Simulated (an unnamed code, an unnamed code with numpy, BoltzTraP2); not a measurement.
# Carriers in KBeBr3 (invented, started as perovskite), part 3 of 3

Aim: where do the bands of KBeBr3 (invented, started as perovskite) have their extrema, how heavy are electrons and holes, and what Seebeck coefficient follows?

unnamed code; DFT LDA, scalar-relativistic, plane waves, PAW.

So far, gap on the ground-state mesh (eV): step 2 (a first look on a coarse mesh) 1.09; step 3 (relaxing cell and atoms, k-mesh 6×6×6, smearing width 0.02 eV) 1.07; step 6 (k-mesh 6×6×6, smearing width 0.01 eV, other band count) 1.07.

## Step 8: BoltzTraP2

A public code on the same bands checks the own sums.

This step: DFT LDA, scalar-relativistic, plane waves, PAW; rigid bands, constant relaxation time (BoltzTraP2 26.3.1).

Launch:

```console
btp2 -vv -n 4 interpolate -m 8 -e -0.1 -E 0.1 boltztrap.boltztrap
btp2 -vv -n 4 integrate interpolation.bt2 300:1000:300
```

Numbers of over 12 decimals in the logs are rounded to 6 here.

Output:

```text
[... loader messages cut ...]
INFO    │ successfully loaded a VASP calculation
INFO    │ Fermi energy: 0.185126
INFO    │ Number of independent second-order linear response tensors: 1
INFO    │ Nvalence (before BANDANA) = 32.0
INFO    │ BANDANA output
INFO    │ 10 0.039857 0.119203 True
INFO    │ 11 0.060985 0.127228 True
INFO    │ 12 0.077022 0.127228 True
INFO    │ 13 0.091480 0.165466 True
INFO    │ 14 0.119299 0.165466 True
INFO    │ 15 0.126745 0.165466 True
INFO    │ 16 0.204782 0.328065 True
INFO    │ Nvalence (after BANDANA chops off low and high lying bands) = 12.0
INFO    │ there are 56 irreducible k points in the input
INFO    │ 448 irreducible k points have been requested
INFO    │ 48 unique rotations
INFO    │ 21504 total k points in the sphere
INFO    │ 605 irreducible k points have been generated
INFO    │ the interpolation took 0.0405 s
INFO    │ about to save the results to <dir>
INFO    │ saving the results took 0.0305 s
INFO    │ successfully loaded a BT2 calculation
INFO    │ Fermi energy: 0.185126
INFO    │ sucessfully loaded interpolation.bt2
INFO    │ rebuilding the bands took 0.174 s
INFO    │ computing the DOS took 0.161 s
INFO    │ smoothing the DOS took 0.000647 s
INFO    │ Temperatures: [300. 600. 900.]
INFO    │ Fermi level from DFT: 0.185126
INFO    │ Refined Fermi level: 0.185223
INFO    │ Intrinsic chemical potential for each T: [0.18522272 0.18522272 0.18522272]
INFO    │ Chemical potentials: [0.06637086 0.06684531 0.06731977 0.06779423 0.06826869 0.06874315
INFO    │  ...
INFO    │ computing the FD moments took 0.126 s
INFO    │ trace output file: interpolation.trace
INFO    │ conductivity/seebeck output file: interpolation.condtens
INFO    │ Hall coefficient output file: interpolation.halltens
INFO    │ JSON output file: interpolation.btj
```

Wall time 3.4 s (4 threads of Arm Neoverse V2, shared host); peak memory 0.54 GiB.

Resolved: 1.6 or more steps of the interpolation mesh to the thermal or Fermi wavevector, and some 400 points in the thermal shell; interpolated between the rows of .condtens and .halltens to the stated doping; x, y and z agree. Transport, by row:

| T (K) | doping (cm^-3, + holes) | mu - E_VBM (eV) | S x (uV/K) | sigma/tau x (1/(Ω m s)) | kappa_e/tau x (W/(m K s)) | R_H xyz, B along z (cm³/C) | resolved by the mesh |
| --- | --- | --- | --- | --- | --- | --- | --- |
| 300 | -1.00e21 | 1.915 | -19.9 | 5.11e19 | 4.31e14 | -0.00656 | yes |
| 300 | -3.00e20 | 1.505 | -18.6 | 1.86e19 | 1.36e14 | -0.0208 | no |
| 300 | -1.00e20 | 1.302 | -55.3 | 7.24e18 | 5.12e13 | -0.0628 | no |
| 300 | -3.00e19 | 1.176 | -92.5 | 2.48e18 | 1.57e13 | -0.208 | no |
| 300 | -1.00e19 | 1.111 | -158 | 8.47e17 | 5.21e12 | -0.642 | no |
| 300 | -1.00e18 | 1.033 | -332 | 8.91e16 | 5.20e11 | -6.3 | no |
| 300 | 1.00e18 | 0.1355 | 664.9 | 2.66e16 | 1.36e11 | 5.56 | yes |
| 300 | 1.00e19 | 0.0755 | 466.8 | 2.66e17 | 1.37e12 | 0.555 | yes |
| 300 | 3.00e19 | 0.0461 | 372.7 | 7.99e17 | 4.11e12 | 0.184 | yes |
| 300 | 1.00e20 | 0.0115 | 270.9 | 2.67e18 | 1.39e13 | 0.0547 | yes |
| 300 | 3.00e20 | -0.026 | 182.3 | 7.93e18 | 4.27e13 | 0.0179 | yes |
| 300 | 1.00e21 | -0.0873 | 95.8 | 2.52e19 | 1.49e14 | 0.00515 | yes |
| 600 | -1.00e21 | 1.911 | -29.2 | 5.47e19 | 8.13e14 | -0.00596 | yes |
| 600 | -3.00e20 | 1.499 | -51.9 | 1.86e19 | 2.69e14 | -0.0206 | yes |
| 600 | -1.00e20 | 1.289 | -90.7 | 7.11e18 | 9.43e13 | -0.0629 | no |
| 600 | -3.00e19 | 1.153 | -157.6 | 2.34e18 | 2.83e13 | -0.211 | no |
| 600 | -1.00e19 | 1.071 | -239.2 | 8.06e17 | 9.28e12 | -0.636 | yes |
| 600 | -1.00e18 | 0.9393 | -430.3 | 8.21e16 | 9.23e11 | -6.36 | yes |
| 600 | 1.00e18 | 0.3242 | 740.7 | 2.51e16 | 2.37e11 | 5.19 | yes |
| 600 | 1.00e19 | 0.2048 | 542.5 | 2.51e17 | 2.37e12 | 0.519 | yes |
| 600 | 3.00e19 | 0.1473 | 448 | 7.53e17 | 7.12e12 | 0.173 | yes |
| 600 | 1.00e20 | 0.0826 | 344.9 | 2.50e18 | 2.39e13 | 0.0516 | yes |
| 600 | 3.00e20 | 0.0188 | 252 | 7.45e18 | 7.26e13 | 0.017 | yes |
| 600 | 1.00e21 | -0.0681 | 154.5 | 2.41e19 | 2.54e14 | 0.00493 | yes |
| 900 | -1.00e21 | 1.906 | -41.3 | 5.50e19 | 1.17e15 | -0.00588 | yes |
| 900 | -3.00e20 | 1.488 | -77.7 | 1.86e19 | 3.87e14 | -0.0205 | yes |
| 900 | -1.00e20 | 1.269 | -128.3 | 6.91e18 | 1.33e14 | -0.0629 | yes |
| 900 | -3.00e19 | 1.115 | -208.2 | 2.22e18 | 3.99e13 | -0.212 | yes |
| 900 | -1.00e19 | 1.01 | -294.5 | 7.60e17 | 1.33e13 | -0.636 | yes |
| 900 | -1.00e18 | 0.8241 | -476 | 7.92e16 | 2.59e12 | -6.13 | yes |
| 900 | 1.00e18 | 0.5289 | 672.8 | 2.62e16 | 4.16e12 | 2.85 | yes |
| 900 | 1.00e19 | 0.3518 | 583.9 | 2.39e17 | 3.75e12 | 0.484 | yes |
| 900 | 3.00e19 | 0.266 | 490.5 | 7.16e17 | 1.01e13 | 0.162 | yes |
| 900 | 1.00e20 | 0.1705 | 387.2 | 2.38e18 | 3.35e13 | 0.0484 | yes |
| 900 | 3.00e20 | 0.0791 | 293.5 | 7.10e18 | 1.02e14 | 0.016 | yes |
| 900 | 1.00e21 | -0.0361 | 193.4 | 2.31e19 | 3.51e14 | 0.00462 | yes |

Where its mesh resolves the carriers it lies within 7 µV/K of the own sums, in the mean over directions.

## Step 9: Transport again, with the gap or the interpolation changed

Another number of star functions tests whether the interpolation has settled.

This step: DFT LDA, scalar-relativistic, plane waves, PAW (unnamed code with numpy post-processing).

This step gave:

```
hole density-of-states mass at 300 K     : 3.85 m_e, all valleys
electron density-of-states mass at 300 K : 0.3 m_e, all valleys; rough where light
```

Mean of the diagonal. Table of Seebeck coefficient by n-type doping:

| n-type doping (cm^-3) | 300 K (μV/K) | 600 K (μV/K) | 900 K (μV/K) |
| --- | --- | --- | --- |
| 1.0e17 | - | -630 | -401 |
| 1.0e18 | - | -432 | -478 |
| 3.0e18 | - | -339 | -395 |
| 1.0e19 | - | -241 | -296 |
| 3.0e19 | - | - | -209 |
| 1.0e20 | - | -89.4 | -128 |
| 3.0e20 | -25.6 | -52.2 | -77.4 |
| 1.0e21 | -26.1 | -29.6 | - |

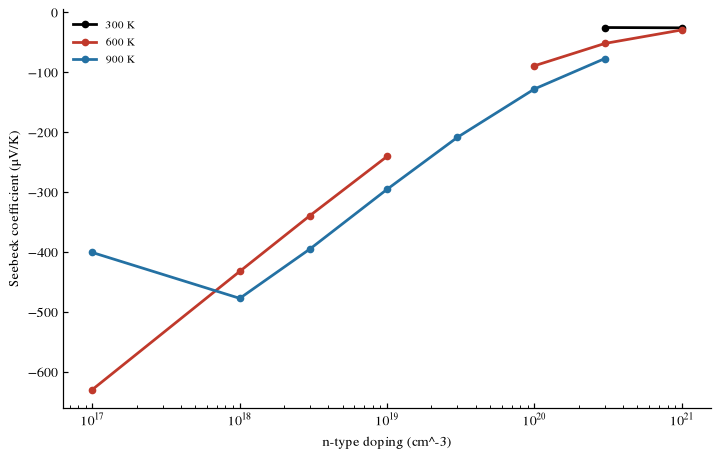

Seebeck coefficient, plotted against n-type doping.

Mean of the diagonal. The Seebeck coefficient by p-type doping:

| p-type doping (cm^-3) | 300 K (μV/K) | 600 K (μV/K) | 900 K (μV/K) |
| --- | --- | --- | --- |
| 1.0e17 | 864 | 933 | -87.7 |
| 1.0e18 | 666 | 740 | 674 |
| 3.0e18 | 571 | 645 | 675 |
| 1.0e19 | 467 | 541 | 583 |
| 3.0e19 | 373 | 447 | 490 |
| 1.0e20 | 271 | 344 | 386 |
| 3.0e20 | 182 | 251 | 293 |
| 1.0e21 | 93.4 | 153 | 193 |

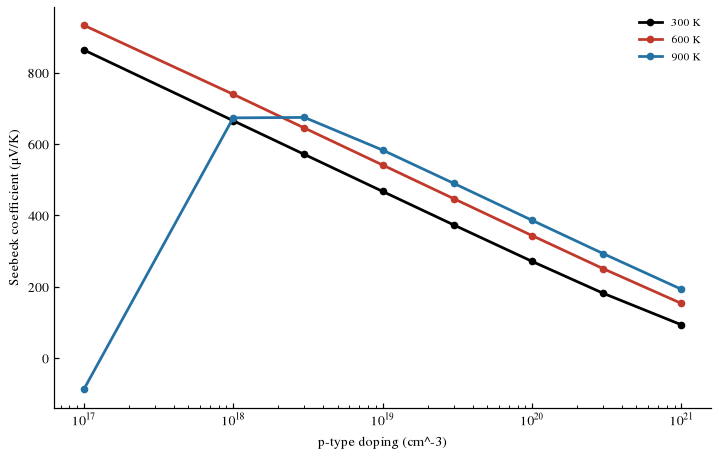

Seebeck coefficient against p-type doping.

The hot, lightly doped rows show conduction by both carriers. Its onset is set by the gap, which a semilocal level does not get right.

Settings: bands on 10×10×10 points, 104 star functions (1 a point), sums on 40×40×40; no shift of the gap.

For p-type 1e18 cm⁻³ at 900 K the Seebeck coefficient goes from 674 to 674 µV/K.

## Step 10: Summary of results

| Item | Value |
| --- | --- |
| gap | 1.070 eV, indirect |
| valence-band maximum | R |
| conduction-band minimum | Γ |
| electron masses (mₑ) | 0.3, 0.3, 0.3 |
| hole masses along [100], from the top branch down (mₑ) | 13.5, 0.455, 0.455 |
| hole masses along [111], from the top branch down (mₑ) | 1.23, 0.547, 0.547 |
| Seebeck coefficient at 300 K, n-type 1e19 cm⁻³ (x, y, z) | -156, -156, -156 µV/K |
| Seebeck coefficient at 300 K, p-type 1e19 cm⁻³ (x, y, z) | 467, 467, 467 µV/K |

In words: KBeBr3 (invented, started as perovskite) has an indirect gap of 1.07 eV at this level, from R to Γ, with conductivity masses of 0.3 mₑ (from the curvature) for electrons and 1.1 mₑ (thermal average) for holes. The conduction valley is nearly isotropic. The valence top is 3-fold degenerate, so holes have several branches whose masses depend on direction. Spin–orbit coupling, left out here, would split a branch off, which lowers the hole density of states and the p-type Seebeck coefficient. At 1e20 cm⁻³ and 300 K the power factor over τ is larger for holes, by a factor of 13; equal relaxation times are assumed, which favours heavy bands. At low doping and high temperature, carriers excited across this gap cut the Seebeck coefficient and raise the Lorenz number. BoltzTraP2 and the finer own interpolation differ by 0 µV/K in the median over 28 shared points, 6 at most. Between 1e17 and 1e18 cm⁻³ the Seebeck coefficient of holes falls by 198 µV/K, the (k/e) ln 10 = 198 µV/K a decade of a non-degenerate gas. Semilocal functionals usually give gaps that are too small, and light masses that are too light along with them. Spin–orbit coupling is left out, which can shift and split bands of the heavier elements. The structure was built on a prototype and is not known to exist; its stability against other structures was not tested. A zone-centre mode is imaginary: this structure is unstable and would distort.

[Launcher and loader lines and one remark on files are left out of these logs.]

[Logs are printed without paths, hosts, clocks, repeated set-up lines and the standing remarks that a program may print on its own settings, such as how far it seeks lower states.]

[Hosts, paths, dates, database ids (printed as entryN), source tags and the programs' standing remarks are cut or masked in the printed files.]
